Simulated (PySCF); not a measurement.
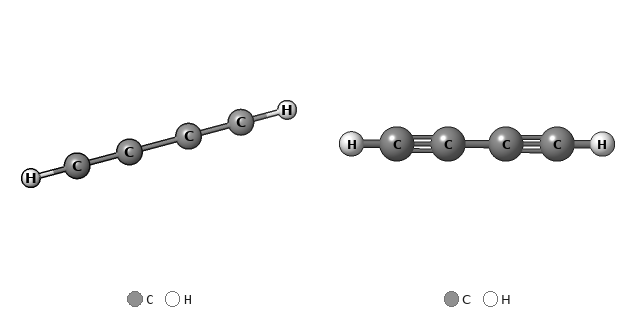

Simulated data, not a measurement (program: PySCF).

Both panels show the same species.

Identify the structure.

The molecule is C₄H₂. SMILES: `C#CC#C`. It has no ring. Among its groups: alkyne. The point group is D∞h. All atoms lie on one line. Coordination: 4 C linear.

Cost: the PBE0-D3(BJ)/def2-SVP geometry optimisation behind this (6 atoms in its input) took 2.6 s of wall time on one thread (processor not recorded).
